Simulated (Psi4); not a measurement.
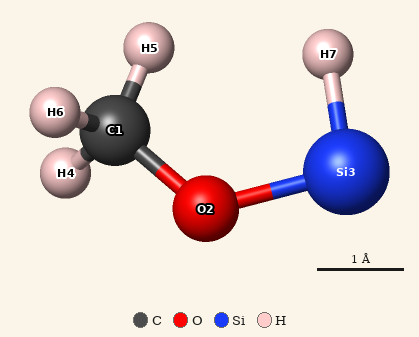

The structure as given in the input (ball-and-stick view, seen at a tilt; atoms are numbered from 1 in the order of the input).

## Excited-state calculation, with input and output: CH$_{4}$OSi

The run: excited-state calculation of CH$_{4}$OSi, SMILES CO[SiH]. Method and program: TDDFT (BLYP)/STO-3G, RKS (Psi4 1.11).

The geometry was optimised with BLYP/STO-3G.

Input (job.py):
```python
import psi4

psi4.set_memory(1600000000)
psi4.set_num_threads(1)
psi4.core.set_output_file('ch4osi.out', False)

mol = psi4.geometry("""
C
O 1 1.487507
Si 2 1.706893 1 121.81747
H 1 1.118828 2 109.19544 3 121.19245
H 1 1.120164 4 108.74438 2 123.71756
H 1 1.118828 4 107.82894 5 117.75061
H 3 1.523774 2 96.04352 1 0.04634
""")

options = {'basis': 'STO-3G', 'save_jk': True}
psi4.set_options(options)

from psi4.driver.procrouting.response.scf_response import tdscf_excitations
e, wfn = psi4.energy("blyp", molecule=mol, return_wfn=True)
states = tdscf_excitations(wfn, states=4, tda=False)
for k, s in enumerate(states, 1):
    print(f"root {k}: {s['EXCITATION ENERGY'] * 27.211386:.4f} eV  f = {s['OSCILLATOR STRENGTH (LEN)']:.4f}  {s['SYMMETRY']}")
print('E =', round(e, 9))
```

Run on 1 thread of Intel Xeon (Sapphire Rapids), 192 GiB of memory available, shared host.

Command:
```bash
python job.py
```

What the program printed:
```
=> Loading Basis Set <=

    Name: STO-3G
    Role: ORBITAL
    Keyword: BASIS

         ---------------------------------------------------------
                                   SCF
                              RKS Reference
                        1 Threads,   1525 MiB Core
         ---------------------------------------------------------

  ==> Geometry <==

    Molecular point group: c1
    Full point group: C1

    Geometry (in Angstrom), charge = 0, multiplicity = 1:

       Center              X                  Y                   Z               Mass
    ------------   -----------------  -----------------  -----------------  -----------------
         C           -0.000021336236     0.715281623023    -1.509852485748    12.000000000000
         O           -0.000021336236     0.715281623023    -0.022345485748    15.994914619570
         SI          -0.000021336236    -0.735119945356     0.877553955241    27.976926534650
         H           -0.903891866330     1.262522296418    -1.877713606000     1.007825032230
         H           -0.000571596409    -0.315813022561    -1.947586327205     1.007825032230
         H            0.904444198217     1.261562709065    -1.877677397360     1.007825032230
         H            0.001204220608    -1.670332635753    -0.325468457188     1.007825032230

  Running in c1 symmetry.

  Rotational constants: A =      1.35281  B =      0.19524  C =      0.17650 [cm^-1]
  Rotational constants: A =  40556.25881  B =   5853.08011  C =   5291.39345 [MHz]
  Nuclear repulsion =   98.173962218849240

  Charge       = 0
  Multiplicity = 1
  Electrons    = 32
  Nalpha       = 16
  Nbeta        = 16

  ==> Algorithm <==

  SCF Algorithm Type is DF.
  DIIS enabled.
  MOM disabled.
  Fractional occupation disabled.
  Guess Type is SAD.
  Energy threshold   = 1.00e-06
  Density threshold  = 1.00e-06
  Integral threshold = 1.00e-12

  ==> Primary Basis <==

  Basis Set: STO-3G
    Blend: STO-3G
    Number of shells: 15
    Number of basis functions: 23
    Number of Cartesian functions: 23
    Spherical Harmonics?: true
    Max angular momentum: 1

  ==> DFT Potential <==

   => LibXC <=

    Version 7.1.2

   => Composite Functional: BLYP <=

    BLYP GGA Exchange-Correlation Functional

    Deriv               =              1
    GGA                 =           TRUE
    Meta                =          FALSE

    Exchange Hybrid     =          FALSE
    MP2 Hybrid          =          FALSE

   => Exchange Functionals <=

    1.0000     XC_GGA_X_B88

   => Correlation Functionals <=

    1.0000     XC_GGA_C_LYP

   => LibXC Density Thresholds  <==

    XC_GGA_C_LYP:  1.00E-14
    XC_GGA_X_B88:  1.00E-15

   => Molecular Quadrature <=

    Radial Scheme          =       TREUTLER
    Pruning Scheme         =           NONE
    Nuclear Scheme         =       TREUTLER

    Blocking Scheme        =         OCTREE
    BS radius alpha        =              1
    Pruning alpha          =              1
    Radial Points          =             75
    Spherical Points       =            302
    Total Points           =         149247
    Total Blocks           =           1169
    Max Points             =            256
    Max Functions          =             22
    Weights Tolerance      =       1.00E-15

   => Loading Basis Set <=

    Name: (STO-3G AUX)
    Role: JKFIT
    Keyword: DF_BASIS_SCF

  ==> Integral Setup <==

  DFHelper Memory: AOs need 0.002 GiB; user supplied 1.036 GiB.
  SCF_SUBTYPE=INCORE selected. In-core MEM_DF algorithm will be used.
  Using in-core AOs.

  ==> MemDFJK: Density-Fitted J/K Matrices <==

    J tasked:                   Yes
    K tasked:                    No
    wK tasked:                   No
    Memory [MiB]:              1061
    Algorithm:                 Core
    Schwarz Cutoff:           1E-12
    Mask sparsity (%):       2.2684
    Fitting Condition:        1E-10

   => Auxiliary Basis Set <=

  Basis Set: (STO-3G AUX)
    Blend: DEF2-UNIVERSAL-JKFIT
    Number of shells: 112
    Number of basis functions: 352
    Number of Cartesian functions: 417
    Spherical Harmonics?: true
    Max angular momentum: 4

  Cached 100.0% of DFT collocation blocks in 0.081 [GiB].

  Minimum eigenvalue in the overlap matrix is 2.4989494833E-01.
  Reciprocal condition number of the overlap matrix is 1.1384254513E-01.
    Using symmetric orthogonalization.

  ==> Pre-Iterations <==

  SCF Guess: Superposition of Atomic Densities via on-the-fly atomic UHF (no occupation information).

   -------------------------
    Irrep   Nso     Nmo
   -------------------------
     A         23      23
   -------------------------
    Total      23      23
   -------------------------

  ==> Iterations <==

                           Total Energy        Delta E     RMS |[F,P]|

   @DF-RKS iter SAD:  -398.71450854252072   -3.98715e+02   0.00000e+00
   @DF-RKS iter   1:  -400.17703790659561   -1.46253e+00   1.01852e-02 ADIIS/DIIS
   @DF-RKS iter   2:  -399.75446211234174    4.22576e-01   3.81071e-02 ADIIS/DIIS
   @DF-RKS iter   3:  -400.21224340085098   -4.57781e-01   4.64787e-03 ADIIS/DIIS
   @DF-RKS iter   4:  -400.22001200659309   -7.76861e-03   1.39067e-03 ADIIS/DIIS
   @DF-RKS iter   5:  -400.22075506171859   -7.43055e-04   2.13748e-04 ADIIS/DIIS
   @DF-RKS iter   6:  -400.22077414694570   -1.90852e-05   3.34584e-05 DIIS
   @DF-RKS iter   7:  -400.22077468199683   -5.35051e-07   6.33736e-06 DIIS
   @DF-RKS iter   8:  -400.22077470093978   -1.89430e-08   1.89944e-07 DIIS
  Energy and wave function converged.

  ==> Post-Iterations <==

   Electrons on quadrature grid:
      Ntotal   =   31.9999996340 ; deviation = -3.660e-07

    Orbital Energies [Eh]
    ---------------------

    Doubly Occupied:

       1A    -64.625453     2A    -18.522372     3A     -9.787001
       4A     -4.778969     5A     -3.148385     6A     -3.146072
       7A     -3.136616     8A     -0.824078     9A     -0.561741
      10A     -0.380930    11A     -0.336166    12A     -0.321857
      13A     -0.270965    14A     -0.130559    15A     -0.127326
      16A     -0.075343

    Virtual:

      17A      0.058027    18A      0.194980    19A      0.320252
      20A      0.348462    21A      0.371919    22A      0.391382
      23A      0.395970

    Final Occupation by Irrep:
              A
    DOCC [    16 ]
    NA   [    16 ]
    NB   [    16 ]

  @DF-RKS Final Energy:  -400.22077470093978

   => Energetics <=

    Nuclear Repulsion Energy =             98.1739622188492405
    One-Electron Energy =                -750.4090333910077106
    Two-Electron Energy =                 288.4176499758489172
    DFT Exchange-Correlation Energy =     -36.4033535046302532
    Empirical Dispersion Energy =           0.0000000000000000
    VV10 Nonlocal Energy =                  0.0000000000000000
    Total Energy =                       -400.2207747009397849

Computation Completed

Properties will be evaluated at   0.000000,   0.000000,   0.000000 [a0]

Properties computed using the SCF density matrix

 Multipole Moments:

 ------------------------------------------------------------------------------------
     Multipole            Electronic (a.u.)      Nuclear  (a.u.)        Total (a.u.)
 ------------------------------------------------------------------------------------

 L = 1.  Multiply by 2.5417464519 to convert [e a0] to [Debye]
 Dipole X            :         -0.0012265            0.0011103           -0.0001162
 Dipole Y            :         -0.4846816            0.4917121            0.0070305
 Dipole Z            :          5.2660892           -5.6324595           -0.3663703
 Magnitude           :                                                    0.3664378

 ------------------------------------------------------------------------------------

	total time  =          2 seconds =       0.03 minutes

******************************************************************************************
**********                               WARNING                                **********
**********       The names of excited state variables changed between 1.5       **********
**********     and 1.6. For a quick solution, remove the symmetry specifier     **********
**********   from the variable name. For full details, see 'Notes on Psivars'   **********
**********                        in the documentation.                         **********
******************************************************************************************

         ---------------------------------------------------------
                         TDSCF excitation energies
         ---------------------------------------------------------

  ==> Options <==

     Residual threshold  : 1.0000e-04
     Initial guess       : denominators
     Reference           : RHF
     Solver type         : RPA (Hamiltonian)

  ==> Requested Excitations <==

      4 singlet states with A symmetry

  ==> Seeking the lowest 4 singlet states with A symmetry

                        Generalized Hamiltonian Solver

  ==> Options <==

    Max number of iterations        = 60
    Eigenvector tolerance           = 1.0000e-04
    Max number of expansion vectors = 800

  => Iterations <=
                              Max[D[value]]     Max[|R|]   # vectors
  HamiltonianSolver iter   1:   3.08825e-01  1.60132e-01     16
  HamiltonianSolver iter   2:   1.73983e-02  3.47772e-02     20
  HamiltonianSolver iter   3:   4.50013e-04  8.28963e-03     28
  HamiltonianSolver iter   4:   9.37339e-06  2.62646e-03     36
  HamiltonianSolver iter   5:   3.55660e-07  1.00241e-03     44
  HamiltonianSolver iter   6:   3.98544e-08  3.56384e-04     48
  HamiltonianSolver iter   7:   4.98789e-09  1.02492e-04     52
  HamiltonianSolver iter   8:   4.78335e-10  3.75026e-05     54      Converged

******************************************************************************************
**********                               WARNING                                **********
**********  Length-gauge rotatory strengths are **NOT** gauge-origin invariant  **********
******************************************************************************************

                                    Excitation Energy         Total Energy        Oscillator Strength             Rotatory Strength
     #   Sym: GS->ES (Trans)        au              eV              au          au (length)    au (velocity)    au (length)    au (velocity)
    ---- -------------------- --------------- --------------- --------------- --------------- --------------- --------------- ---------------
     1        A->A (1 A)       0.16617         4.52168        -400.05461       0.0273          0.1210         -0.0001          0.0000
     2        A->A (1 A)       0.19479         5.30059        -400.02598       0.0003          0.0034         -0.0000          0.0001
     3        A->A (1 A)       0.25483         6.93417        -399.96595       0.0732          0.0068          0.0003          0.0001
     4        A->A (1 A)       0.30031         8.17192        -399.92046       0.1614          0.0846         -0.0000         -0.0002

Contributing excitations and de-excitations
Only contributions with abs(coeff) > 1.00e-01 will be printed:

Excited State    1 (1 A):   0.16617 au   274.20 nm f = 0.0273
  Sums of squares: Xssq =  1.014946e+00; Yssq =  1.494640e-02; Xssq - Yssq =  1.000000e+00
     13a  ->  17a     0.115588 ( 1.336%)
     16a  ->  17a    -0.992649 (98.535%)
     16a  <-  17a     0.108689 ( 1.181%)

Excited State    2 (1 A):   0.19479 au   233.91 nm f = 0.0003
  Sums of squares: Xssq =  1.001107e+00; Yssq =  1.107054e-03; Xssq - Yssq =  1.000000e+00
     15a  ->  17a    -0.996111 (99.224%)

Excited State    3 (1 A):   0.25483 au   178.80 nm f = 0.0732
  Sums of squares: Xssq =  1.024403e+00; Yssq =  2.440264e-02; Xssq - Yssq =  1.000000e+00
     14a  ->  17a    -0.919699 (84.585%)
     15a  ->  18a     0.207659 ( 4.312%)
     15a  ->  20a     0.115328 ( 1.330%)
     16a  ->  18a    -0.303015 ( 9.182%)
     14a  <-  17a     0.137390 ( 1.888%)

Excited State    4 (1 A):   0.30031 au   151.72 nm f = 0.1614
  Sums of squares: Xssq =  1.007621e+00; Yssq =  7.621297e-03; Xssq - Yssq =  1.000000e+00
     13a  ->  18a    -0.100160 ( 1.003%)
     14a  ->  17a    -0.242057 ( 5.859%)
     15a  ->  18a     0.230655 ( 5.320%)
     16a  ->  18a     0.920714 (84.771%)
     16a  ->  19a     0.126594 ( 1.603%)

******************************************************************************************
**********                               WARNING                                **********
**********       The names of excited state variables changed between 1.5       **********
**********     and 1.6. For a quick solution, remove the symmetry specifier     **********
**********   from the variable name. For full details, see 'Notes on Psivars'   **********
**********                        in the documentation.                         **********
******************************************************************************************
```

Standard output:
```
root 1: 4.5217 eV  f = 0.0273  A
root 2: 5.3006 eV  f = 0.0003  A
root 3: 6.9342 eV  f = 0.0732  A
root 4: 8.1719 eV  f = 0.1614  A
E = -400.220774701
```

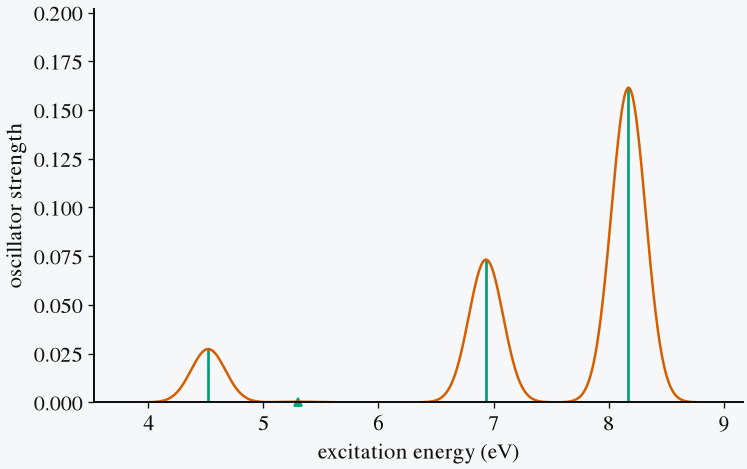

Computed excitations as sticks (degenerate states added up, dark ones marked on the axis), with a Gaussian envelope of 0.35 eV full width at half maximum, scaled to the tallest. Of the 4 states the lowest lies at 4.52 eV (f = 0.027); the strongest line is at 8.17 eV, or 152 nm (f = 0.161).

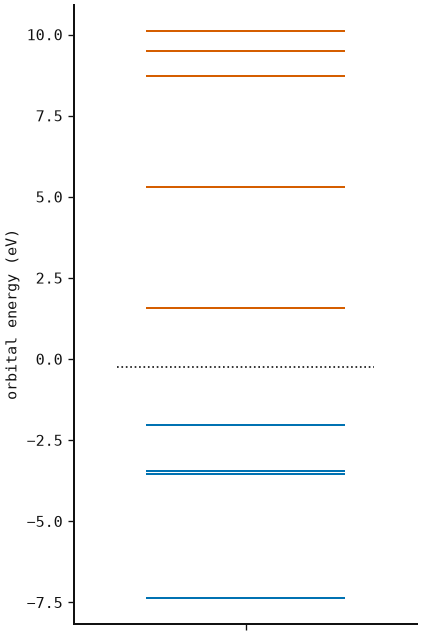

Orbital energies near the frontier; the dotted line parts filled from empty levels, and levels within 0.02 eV of each other stand side by side. Highest filled −2.05 eV, lowest empty 1.58 eV, 3.63 eV apart.

Summary:

```tsv
quantity	value
outcome	converged
total energy	−400.220775 hartree
basis functions	23
HOMO	−2.05 eV
LUMO	1.58 eV
dipole moment	0.93 D
lowest excitation	4.52 eV
wall time	7.8 s
peak memory	0.29 GiB
```
